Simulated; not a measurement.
System: ScGaI₆.

Input file:

```
crystal:
  lattice:
    - [5.3420382239, 0.0, 0.0]
    - [0.0, 5.3420382239, 0.0]
    - [0.0, 0.0, 9.0979056114]
  atoms:
    - { symbol: Sc, position: [0.0, 0.0, 0.5] }
    - { symbol: Ga, position: [0.0, 0.0, 0.0] }
    - { symbol: I, position: [0.5, 0.5, 0.0] }
    - { symbol: I, position: [0.5, 0.5, 0.5] }
    - { symbol: I, position: [0.5, 0.0, 0.286441458] }
    - { symbol: I, position: [0.5, 0.0, 0.713558542] }
    - { symbol: I, position: [0.0, 0.5, 0.286441458] }
    - { symbol: I, position: [0.0, 0.5, 0.713558542] }
kpoints:
  mp_grid: { grid: [4, 4, 4] }
hamiltonian:
  xc: r2scan
  dispersion: rvv10
scf:
  occupations: { method: fermi_dirac, width: 0.03 }
relax:
  f_tol: 0.01
  cell: {}
  max_steps: 120
output:
  write_density: true
  write_potential: true
  elf: true
  volumetric_format: npy
```

Run with:

```sh
dft run input.yaml --threads 4 --pin off --max-ram 4608MiB --backend cpu --events-out ev --progress --plain --runs-dir out
```

Below, planes, directions and counts refer to the conventional cell (a = 5.33 Å, b = 5.33 Å, c = 10.04 Å, α = 90.00°, β = 90.00°, γ = 90.00°).

The fields are those of the run's last geometry, not of the input's.

Space group P4/mmm; a cell that goes back to a database of computed crystals (as listed there, or changed since), not necessarily the ambient phase; started from the TiAlNi6-123 prototype, which need not be the ambient phase.

Theory: DFT, r2SCAN+rVV10, plane waves, PAW.

### What will maps of the valence pseudo-density and electron localisation function show?

Sc–I (3.32 Å): ρ at the midpoint is about 0.17 e/Å³, with its minimum of 0.12 e/Å³ about 1.4 Å from Sc; the ELF peaks at about 0.85 in the valence shell of I, 1.4 Å from its nucleus, and is about 0.70 at the midpoint.

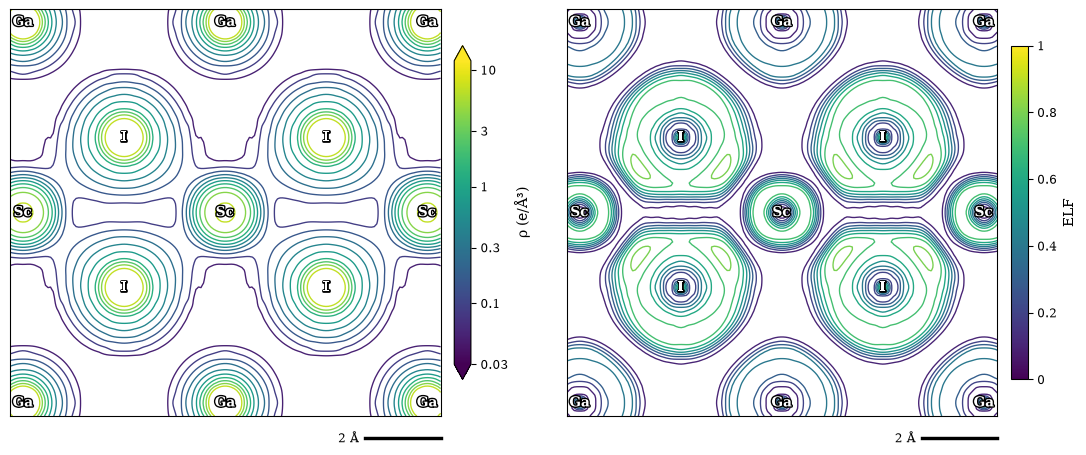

Computed valence pseudo-density and electron localisation function on the (010) plane of the conventional cell, in this order. 

Core electrons are frozen (PAW), and the valence fields are smoothed inside the atomic spheres.

Cost: the r2SCAN+rVV10 relaxation behind this (8 atoms in its input) took 2.2 min of wall time on 4 threads of Arm Neoverse V2, with a peak memory of 1.8 GiB. The host was shared with other jobs. The program was a development build.
